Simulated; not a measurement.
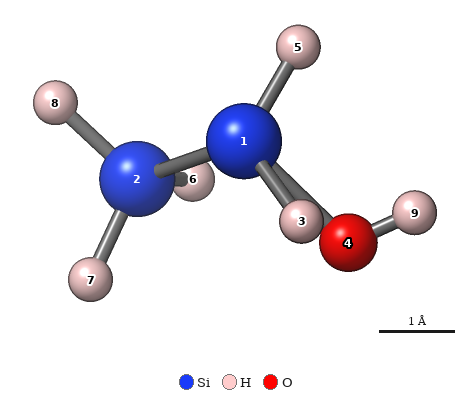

The starting structure (ball-and-stick view, seen at a tilt; atoms are numbered from 1 in the order of the input).

**Molecular dynamics, with input and output: Si$_{2}$H$_{6}$O (part 1 of 4)**

System: Si$_{2}$H$_{6}$O.
Method: UKS B3LYP/def2-SVP.

It belongs to a series of runs on one base structure; here: dynamics from the highest image of the converged band. Figures and captions count atoms from 1; the log counts them from 0 in places.

**Input file**
```yaml
crystal:
  periodic: [false, false, false]
  atoms:
    - { symbol: Si, position_ang: [-0.221948, 1.014054, 0.121138] }
    - { symbol: Si, position_ang: [1.214549, -0.823187, 0.513195] }
    - { symbol: H, position_ang: [-0.777142, 1.513374, -1.319189] }
    - { symbol: O, position_ang: [-1.377701, 0.365054, -1.308661] }
    - { symbol: H, position_ang: [-1.155733, 1.038058, 1.30407] }
    - { symbol: H, position_ang: [0.451154, -2.069191, 0.835173] }
    - { symbol: H, position_ang: [2.056651, -1.082493, -0.692312] }
    - { symbol: H, position_ang: [2.12197, -0.508819, 1.659736] }
    - { symbol: H, position_ang: [-2.3119, 0.553151, -1.113052] }
magnetization:
  spin_polarized: true
basis:
  gaussian: { orbitals: def2-SVP }
hamiltonian:
  xc: b3lyp
md:
  timestep: 0.5
  n_steps: 200
  ensemble: nve
  temperature: 100.0
  initial_velocities: maxwell_boltzmann
  seed: 10627
```

Launched with:
```bash
dft run input.yaml --threads 2 --pin off --max-ram 3072MiB --backend cpu --events-out ev --progress --plain --runs-dir out
```

**Output**
```
Engine: dft, x86_64-unknown-linux-gnu
Functional definition: B3LYP
  parameter a0 = 0.2
  parameter ax = 0.72
  parameter ac = 0.81
  exchange = (1 - a0 - ax)*slater_x + ax*b88_x + a0*exact_x
  correlation = (1 - ac)*vwn_rpa_c + ac*lyp_c
820 factors; integrals over basis functions are off by at most 3.0e-4 eV
mean field evaluation 1: about -17887.6586 eV, gradient 3.4e1 eV
mean field evaluation 2: about -17863.0957 eV, gradient 8.1e1 eV
mean field evaluation 4: about -17892.0091 eV, gradient 3.3e0 eV
mean field evaluation 8: about -17892.0871 eV, gradient 2.9e-2 eV
mean field evaluation 16: about -17891.8932 eV, gradient 1.8e0 eV
mean field -17892.08713185 eV, -657.5220744033 hartree, gradient 4.7e-5 eV, S^2 0.000000; 1 other end points of the search recorded, 0 dependent functions left out
the calculation of the forces begins
reference -17892.08738469 eV, -657.5220836950 hartree; 21, 21 occupied and 59, 59 virtual orbitals, 820 factors
md step     0: t =     0.00 fs  T =   100.0 K  F+E_penalty+E_count = -17892.08713185 eV  E_kin = 0.090482 eV  conserved = -17891.99664985 eV  (32 SCF iters)
these checks for a lower state are left out or cut short: starts, cluster_reference, orbital_swaps, neighbouring_geometries, increment
820 factors; integrals over basis functions are off by at most 3.0e-4 eV
mean field -17892.08600801 eV, -657.5220331029 hartree, gradient 1.0e-5 eV, S^2 0.000000; 0 other end points of the search recorded, 0 dependent functions left out
the calculation of the forces begins
reference -17892.08626074 eV, -657.5220423906 hartree; 21, 21 occupied and 59, 59 virtual orbitals, 820 factors
md step     1: t =     0.50 fs  T =    98.8 K  F+E_penalty+E_count = -17892.08600801 eV  E_kin = 0.089371 eV  conserved = -17891.99663732 eV  (26 SCF iters)
[... from here on the SCF iterations and repeated set-up lines of each step are left out, up to the last step ...]
md step     2: t =     1.00 fs  T =    95.2 K  F+E_penalty+E_count = -17892.08275079 eV  E_kin = 0.086145 eV  conserved = -17891.99660560 eV  (26 SCF iters)
md step     3: t =     1.50 fs  T =    89.9 K  F+E_penalty+E_count = -17892.07786403 eV  E_kin = 0.081305 eV  conserved = -17891.99655925 eV  (26 SCF iters)
md step     4: t =     2.00 fs  T =    83.5 K  F+E_penalty+E_count = -17892.07207846 eV  E_kin = 0.075572 eV  conserved = -17891.99650608 eV  (26 SCF iters)
md step     5: t =     2.50 fs  T =    77.1 K  F+E_penalty+E_count = -17892.06623249 eV  E_kin = 0.069778 eV  conserved = -17891.99645441 eV  (26 SCF iters)
md step     6: t =     3.00 fs  T =    71.5 K  F+E_penalty+E_count = -17892.06114275 eV  E_kin = 0.064731 eV  conserved = -17891.99641139 eV  (26 SCF iters)
md step     7: t =     3.50 fs  T =    67.5 K  F+E_penalty+E_count = -17892.05748605 eV  E_kin = 0.061103 eV  conserved = -17891.99638335 eV  (25 SCF iters)
md step     8: t =     4.00 fs  T =    65.6 K  F+E_penalty+E_count = -17892.05570712 eV  E_kin = 0.059334 eV  conserved = -17891.99637286 eV  (26 SCF iters)
md step     9: t =     4.50 fs  T =    65.9 K  F+E_penalty+E_count = -17892.05597362 eV  E_kin = 0.059594 eV  conserved = -17891.99637959 eV  (26 SCF iters)
md step    10: t =     5.00 fs  T =    68.3 K  F+E_penalty+E_count = -17892.05818050 eV  E_kin = 0.061780 eV  conserved = -17891.99640015 eV  (26 SCF iters)
md step    11: t =     5.50 fs  T =    72.5 K  F+E_penalty+E_count = -17892.06200384 eV  E_kin = 0.065575 eV  conserved = -17891.99642868 eV  (26 SCF iters)
md step    12: t =     6.00 fs  T =    78.0 K  F+E_penalty+E_count = -17892.06699394 eV  E_kin = 0.070536 eV  conserved = -17891.99645783 eV  (26 SCF iters)
md step    13: t =     6.50 fs  T =    84.2 K  F+E_penalty+E_count = -17892.07269284 eV  E_kin = 0.076213 eV  conserved = -17891.99647981 eV  (27 SCF iters)
md step    14: t =     7.00 fs  T =    90.9 K  F+E_penalty+E_count = -17892.07875898 eV  E_kin = 0.082272 eV  conserved = -17891.99648702 eV  (27 SCF iters)
md step    15: t =     7.50 fs  T =    97.9 K  F+E_penalty+E_count = -17892.08508531 eV  E_kin = 0.088611 eV  conserved = -17891.99647467 eV  (26 SCF iters)
md step    16: t =     8.00 fs  T =   105.5 K  F+E_penalty+E_count = -17892.09188864 eV  E_kin = 0.095449 eV  conserved = -17891.99643972 eV  (27 SCF iters)
md step    17: t =     8.50 fs  T =   114.3 K  F+E_penalty+E_count = -17892.09976085 eV  E_kin = 0.103378 eV  conserved = -17891.99638255 eV  (27 SCF iters)
md step    18: t =     9.00 fs  T =   125.3 K  F+E_penalty+E_count = -17892.10966145 eV  E_kin = 0.113353 eV  conserved = -17891.99630868 eV  (27 SCF iters)
md step    19: t =     9.50 fs  T =   139.9 K  F+E_penalty+E_count = -17892.12283186 eV  E_kin = 0.126601 eV  conserved = -17891.99623112 eV  (27 SCF iters)
md step    20: t =    10.00 fs  T =   159.6 K  F+E_penalty+E_count = -17892.14060870 eV  E_kin = 0.144438 eV  conserved = -17891.99617056 eV  (28 SCF iters)
md step    21: t =    10.50 fs  T =   185.6 K  F+E_penalty+E_count = -17892.16412340 eV  E_kin = 0.167968 eV  conserved = -17891.99615571 eV  (28 SCF iters)
md step    22: t =    11.00 fs  T =   218.5 K  F+E_penalty+E_count = -17892.19389071 eV  E_kin = 0.197671 eV  conserved = -17891.99622015 eV  (26 SCF iters)
md step    23: t =    11.50 fs  T =   257.5 K  F+E_penalty+E_count = -17892.22934168 eV  E_kin = 0.232950 eV  conserved = -17891.99639190 eV  (27 SCF iters)
md step    24: t =    12.00 fs  T =   300.4 K  F+E_penalty+E_count = -17892.26846805 eV  E_kin = 0.271799 eV  conserved = -17891.99666859 eV  (26 SCF iters)
md step    25: t =    12.50 fs  T =   343.7 K  F+E_penalty+E_count = -17892.30792929 eV  E_kin = 0.310947 eV  conserved = -17891.99698232 eV  (26 SCF iters)
md step    26: t =    13.00 fs  T =   383.4 K  F+E_penalty+E_count = -17892.34410232 eV  E_kin = 0.346924 eV  conserved = -17891.99717797 eV  (27 SCF iters)
md step    27: t =    13.50 fs  T =   418.0 K  F+E_penalty+E_count = -17892.37528749 eV  E_kin = 0.378219 eV  conserved = -17891.99706856 eV  (26 SCF iters)
md step    28: t =    14.00 fs  T =   450.4 K  F+E_penalty+E_count = -17892.40415142 eV  E_kin = 0.407538 eV  conserved = -17891.99661352 eV  (26 SCF iters)
md step    29: t =    14.50 fs  T =   488.3 K  F+E_penalty+E_count = -17892.43788398 eV  E_kin = 0.441779 eV  conserved = -17891.99610467 eV  (27 SCF iters)
md step    30: t =    15.00 fs  T =   539.1 K  F+E_penalty+E_count = -17892.48378972 eV  E_kin = 0.487744 eV  conserved = -17891.99604585 eV  (27 SCF iters)
md step    31: t =    15.50 fs  T =   603.1 K  F+E_penalty+E_count = -17892.54232980 eV  E_kin = 0.545658 eV  conserved = -17891.99667189 eV  (26 SCF iters)
md step    32: t =    16.00 fs  T =   670.4 K  F+E_penalty+E_count = -17892.60419863 eV  E_kin = 0.606555 eV  conserved = -17891.99764324 eV  (27 SCF iters)
md step    33: t =    16.50 fs  T =   726.1 K  F+E_penalty+E_count = -17892.65531993 eV  E_kin = 0.656961 eV  conserved = -17891.99835936 eV  (27 SCF iters)
md step    34: t =    17.00 fs  T =   759.2 K  F+E_penalty+E_count = -17892.68545082 eV  E_kin = 0.686971 eV  conserved = -17891.99848023 eV  (27 SCF iters)
md step    35: t =    17.50 fs  T =   768.3 K  F+E_penalty+E_count = -17892.69323497 eV  E_kin = 0.695164 eV  conserved = -17891.99807102 eV  (27 SCF iters)
md step    36: t =    18.00 fs  T =   760.4 K  F+E_penalty+E_count = -17892.68542503 eV  E_kin = 0.688021 eV  conserved = -17891.99740445 eV  (27 SCF iters)
md step    37: t =    18.50 fs  T =   747.2 K  F+E_penalty+E_count = -17892.67286517 eV  E_kin = 0.676120 eV  conserved = -17891.99674530 eV  (27 SCF iters)
md step    38: t =    19.00 fs  T =   740.6 K  F+E_penalty+E_count = -17892.66637073 eV  E_kin = 0.670104 eV  conserved = -17891.99626634 eV  (27 SCF iters)
md step    39: t =    19.50 fs  T =   749.1 K  F+E_penalty+E_count = -17892.67389919 eV  E_kin = 0.677843 eV  conserved = -17891.99605615 eV  (27 SCF iters)
md step    40: t =    20.00 fs  T =   776.8 K  F+E_penalty+E_count = -17892.69902451 eV  E_kin = 0.702875 eV  conserved = -17891.99614944 eV  (28 SCF iters)
md step    41: t =    20.50 fs  T =   822.0 K  F+E_penalty+E_count = -17892.74031342 eV  E_kin = 0.743772 eV  conserved = -17891.99654192 eV  (27 SCF iters)
md step    42: t =    21.00 fs  T =   877.7 K  F+E_penalty+E_count = -17892.79138353 eV  E_kin = 0.794200 eV  conserved = -17891.99718307 eV  (27 SCF iters)
md step    43: t =    21.50 fs  T =   932.6 K  F+E_penalty+E_count = -17892.84179558 eV  E_kin = 0.843859 eV  conserved = -17891.99793684 eV  (27 SCF iters)
md step    44: t =    22.00 fs  T =   973.4 K  F+E_penalty+E_count = -17892.87933291 eV  E_kin = 0.880794 eV  conserved = -17891.99853924 eV  (28 SCF iters)
md step    45: t =    22.50 fs  T =   989.8 K  F+E_penalty+E_count = -17892.89419159 eV  E_kin = 0.895565 eV  conserved = -17891.99862706 eV  (27 SCF iters)
md step    46: t =    23.00 fs  T =   979.7 K  F+E_penalty+E_count = -17892.88442492 eV  E_kin = 0.886471 eV  conserved = -17891.99795434 eV  (26 SCF iters)
md step    47: t =    23.50 fs  T =   953.3 K  F+E_penalty+E_count = -17892.85932278 eV  E_kin = 0.862566 eV  conserved = -17891.99675662 eV  (26 SCF iters)
md step    48: t =    24.00 fs  T =   928.2 K  F+E_penalty+E_count = -17892.83571097 eV  E_kin = 0.839884 eV  conserved = -17891.99582712 eV  (26 SCF iters)
md step    49: t =    24.50 fs  T =   918.1 K  F+E_penalty+E_count = -17892.82661395 eV  E_kin = 0.830727 eV  conserved = -17891.99588742 eV  (26 SCF iters)
md step    50: t =    25.00 fs  T =   922.2 K  F+E_penalty+E_count = -17892.83124518 eV  E_kin = 0.834437 eV  conserved = -17891.99680828 eV  (26 SCF iters)
md step    51: t =    25.50 fs  T =   927.2 K  F+E_penalty+E_count = -17892.83671311 eV  E_kin = 0.838939 eV  conserved = -17891.99777425 eV  (26 SCF iters)
md step    52: t =    26.00 fs  T =   918.6 K  F+E_penalty+E_count = -17892.82933403 eV  E_kin = 0.831195 eV  conserved = -17891.99813887 eV  (26 SCF iters)
md step    53: t =    26.50 fs  T =   891.0 K  F+E_penalty+E_count = -17892.80403656 eV  E_kin = 0.806190 eV  conserved = -17891.99784678 eV  (26 SCF iters)
md step    54: t =    27.00 fs  T =   849.2 K  F+E_penalty+E_count = -17892.76555592 eV  E_kin = 0.768347 eV  conserved = -17891.99720844 eV  (26 SCF iters)
md step    55: t =    27.50 fs  T =   804.0 K  F+E_penalty+E_count = -17892.72405196 eV  E_kin = 0.727495 eV  conserved = -17891.99655740 eV  (26 SCF iters)
md step    56: t =    28.00 fs  T =   766.9 K  F+E_penalty+E_count = -17892.69001764 eV  E_kin = 0.693916 eV  conserved = -17891.99610154 eV  (26 SCF iters)
md step    57: t =    28.50 fs  T =   746.0 K  F+E_penalty+E_count = -17892.67088856 eV  E_kin = 0.674956 eV  conserved = -17891.99593208 eV  (26 SCF iters)
md step    58: t =    29.00 fs  T =   744.2 K  F+E_penalty+E_count = -17892.66943814 eV  E_kin = 0.673364 eV  conserved = -17891.99607457 eV  (26 SCF iters)
md step    59: t =    29.50 fs  T =   759.0 K  F+E_penalty+E_count = -17892.68329714 eV  E_kin = 0.686780 eV  conserved = -17891.99651698 eV  (26 SCF iters)
md step    60: t =    30.00 fs  T =   782.5 K  F+E_penalty+E_count = -17892.70520753 eV  E_kin = 0.708013 eV  conserved = -17891.99719433 eV  (27 SCF iters)
md step    61: t =    30.50 fs  T =   802.7 K  F+E_penalty+E_count = -17892.72424087 eV  E_kin = 0.726306 eV  conserved = -17891.99793490 eV  (26 SCF iters)
md step    62: t =    31.00 fs  T =   807.1 K  F+E_penalty+E_count = -17892.72872512 eV  E_kin = 0.730309 eV  conserved = -17891.99841569 eV  (26 SCF iters)
md step    63: t =    31.50 fs  T =   788.1 K  F+E_penalty+E_count = -17892.71136060 eV  E_kin = 0.713123 eV  conserved = -17891.99823728 eV  (26 SCF iters)
md step    64: t =    32.00 fs  T =   749.1 K  F+E_penalty+E_count = -17892.67505107 eV  E_kin = 0.677800 eV  conserved = -17891.99725156 eV  (26 SCF iters)
md step    65: t =    32.50 fs  T =   705.8 K  F+E_penalty+E_count = -17892.63456399 eV  E_kin = 0.638607 eV  conserved = -17891.99595740 eV  (26 SCF iters)
md step    66: t =    33.00 fs  T =   678.0 K  F+E_penalty+E_count = -17892.60880951 eV  E_kin = 0.613474 eV  conserved = -17891.99533567 eV  (29 SCF iters)
md step    67: t =    33.50 fs  T =   675.2 K  F+E_penalty+E_count = -17892.60679096 eV  E_kin = 0.610890 eV  conserved = -17891.99590129 eV  (26 SCF iters)
md step    68: t =    34.00 fs  T =   688.9 K  F+E_penalty+E_count = -17892.62039791 eV  E_kin = 0.623290 eV  conserved = -17891.99710786 eV  (26 SCF iters)
md step    69: t =    34.50 fs  T =   700.7 K  F+E_penalty+E_count = -17892.63199564 eV  E_kin = 0.633998 eV  conserved = -17891.99799794 eV  (26 SCF iters)
md step    70: t =    35.00 fs  T =   696.3 K  F+E_penalty+E_count = -17892.62814543 eV  E_kin = 0.630022 eV  conserved = -17891.99812313 eV  (26 SCF iters)
md step    71: t =    35.50 fs  T =   673.0 K  F+E_penalty+E_count = -17892.60662344 eV  E_kin = 0.608965 eV  conserved = -17891.99765796 eV  (26 SCF iters)
md step    72: t =    36.00 fs  T =   638.1 K  F+E_penalty+E_count = -17892.57438651 eV  E_kin = 0.577397 eV  conserved = -17891.99698978 eV  (27 SCF iters)
md step    73: t =    36.50 fs  T =   602.9 K  F+E_penalty+E_count = -17892.54190952 eV  E_kin = 0.545498 eV  conserved = -17891.99641133 eV  (26 SCF iters)
md step    74: t =    37.00 fs  T =   577.4 K  F+E_penalty+E_count = -17892.51854139 eV  E_kin = 0.522479 eV  conserved = -17891.99606249 eV  (27 SCF iters)
md step    75: t =    37.50 fs  T =   568.2 K  F+E_penalty+E_count = -17892.51007395 eV  E_kin = 0.514087 eV  conserved = -17891.99598694 eV  (27 SCF iters)
md step    76: t =    38.00 fs  T =   576.5 K  F+E_penalty+E_count = -17892.51786264 eV  E_kin = 0.521673 eV  conserved = -17891.99618946 eV  (27 SCF iters)
md step    77: t =    38.50 fs  T =   599.1 K  F+E_penalty+E_count = -17892.53870240 eV  E_kin = 0.542055 eV  conserved = -17891.99664709 eV  (28 SCF iters)
md step    78: t =    39.00 fs  T =   627.7 K  F+E_penalty+E_count = -17892.56526321 eV  E_kin = 0.567980 eV  conserved = -17891.99728277 eV  (26 SCF iters)
md step    79: t =    39.50 fs  T =   651.6 K  F+E_penalty+E_count = -17892.58750645 eV  E_kin = 0.589599 eV  conserved = -17891.99790699 eV  (27 SCF iters)
md step    80: t =    40.00 fs  T =   660.5 K  F+E_penalty+E_count = -17892.59582153 eV  E_kin = 0.597621 eV  conserved = -17891.99820054 eV  (27 SCF iters)
md step    81: t =    40.50 fs  T =   650.0 K  F+E_penalty+E_count = -17892.58594286 eV  E_kin = 0.588100 eV  conserved = -17891.99784251 eV  (27 SCF iters)
md step    82: t =    41.00 fs  T =   626.3 K  F+E_penalty+E_count = -17892.56350715 eV  E_kin = 0.566671 eV  conserved = -17891.99683571 eV  (26 SCF iters)
md step    83: t =    41.50 fs  T =   605.4 K  F+E_penalty+E_count = -17892.54352280 eV  E_kin = 0.547755 eV  conserved = -17891.99576730 eV  (26 SCF iters)
md step    84: t =    42.00 fs  T =   603.5 K  F+E_penalty+E_count = -17892.54155974 eV  E_kin = 0.546088 eV  conserved = -17891.99547154 eV  (27 SCF iters)
md step    85: t =    42.50 fs  T =   625.2 K  F+E_penalty+E_count = -17892.56189343 eV  E_kin = 0.565699 eV  conserved = -17891.99619408 eV  (26 SCF iters)
md step    86: t =    43.00 fs  T =   659.5 K  F+E_penalty+E_count = -17892.59406114 eV  E_kin = 0.596739 eV  conserved = -17891.99732240 eV  (26 SCF iters)
md step    87: t =    43.50 fs  T =   689.0 K  F+E_penalty+E_count = -17892.62145316 eV  E_kin = 0.623382 eV  conserved = -17891.99807119 eV  (27 SCF iters)
md step    88: t =    44.00 fs  T =   701.3 K  F+E_penalty+E_count = -17892.63271185 eV  E_kin = 0.634565 eV  conserved = -17891.99814722 eV  (28 SCF iters)
md step    89: t =    44.50 fs  T =   694.9 K  F+E_penalty+E_count = -17892.62646508 eV  E_kin = 0.628731 eV  conserved = -17891.99773393 eV  (26 SCF iters)
md step    90: t =    45.00 fs  T =   676.2 K  F+E_penalty+E_count = -17892.60900847 eV  E_kin = 0.611859 eV  conserved = -17891.99714902 eV  (26 SCF iters)
md step    91: t =    45.50 fs  T =   655.3 K  F+E_penalty+E_count = -17892.58959301 eV  E_kin = 0.592967 eV  conserved = -17891.99662619 eV  (26 SCF iters)
md step    92: t =    46.00 fs  T =   641.4 K  F+E_penalty+E_count = -17892.57667687 eV  E_kin = 0.580391 eV  conserved = -17891.99628605 eV  (26 SCF iters)
md step    93: t =    46.50 fs  T =   640.6 K  F+E_penalty+E_count = -17892.57583008 eV  E_kin = 0.579647 eV  conserved = -17891.99618291 eV  (26 SCF iters)
md step    94: t =    47.00 fs  T =   654.7 K  F+E_penalty+E_count = -17892.58873601 eV  E_kin = 0.592396 eV  conserved = -17891.99634002 eV  (26 SCF iters)
md step    95: t =    47.50 fs  T =   680.8 K  F+E_penalty+E_count = -17892.61277546 eV  E_kin = 0.616020 eV  conserved = -17891.99675518 eV  (27 SCF iters)
md step    96: t =    48.00 fs  T =   711.5 K  F+E_penalty+E_count = -17892.64116565 eV  E_kin = 0.643804 eV  conserved = -17891.99736142 eV  (27 SCF iters)
md step    97: t =    48.50 fs  T =   736.3 K  F+E_penalty+E_count = -17892.66418381 eV  E_kin = 0.666208 eV  conserved = -17891.99797590 eV  (26 SCF iters)
md step    98: t =    49.00 fs  T =   744.8 K  F+E_penalty+E_count = -17892.67218908 eV  E_kin = 0.673907 eV  conserved = -17891.99828233 eV  (26 SCF iters)
md step    99: t =    49.50 fs  T =   732.2 K  F+E_penalty+E_count = -17892.66048791 eV  E_kin = 0.662527 eV  conserved = -17891.99796049 eV  (27 SCF iters)
md step   100: t =    50.00 fs  T =   703.9 K  F+E_penalty+E_count = -17892.63390010 eV  E_kin = 0.636892 eV  conserved = -17891.99700857 eV  (27 SCF iters)
md step   101: t =    50.50 fs  T =   674.6 K  F+E_penalty+E_count = -17892.60635754 eV  E_kin = 0.610362 eV  conserved = -17891.99599589 eV  (27 SCF iters)
md step   102: t =    51.00 fs  T =   659.5 K  F+E_penalty+E_count = -17892.59242823 eV  E_kin = 0.596703 eV  conserved = -17891.99572482 eV  (27 SCF iters)
md step   103: t =    51.50 fs  T =   662.6 K  F+E_penalty+E_count = -17892.59594816 eV  E_kin = 0.599530 eV  conserved = -17891.99641842 eV  (27 SCF iters)
md step   104: t =    52.00 fs  T =   673.5 K  F+E_penalty+E_count = -17892.60690207 eV  E_kin = 0.609433 eV  conserved = -17891.99746899 eV  (28 SCF iters)
md step   105: t =    52.50 fs  T =   676.1 K  F+E_penalty+E_count = -17892.60989085 eV  E_kin = 0.611767 eV  conserved = -17891.99812340 eV  (27 SCF iters)
md step   106: t =    53.00 fs  T =   659.7 K  F+E_penalty+E_count = -17892.59501926 eV  E_kin = 0.596897 eV  conserved = -17891.99812250 eV  (27 SCF iters)
```

The B3LYP/def2-SVP dynamics run behind this (9 atoms in its input) took 3.5 min on 2 threads of Intel Xeon 6975P-C (Granite Rapids), with a peak memory of 0.22 GiB. The host was shared, and the program was a development build.
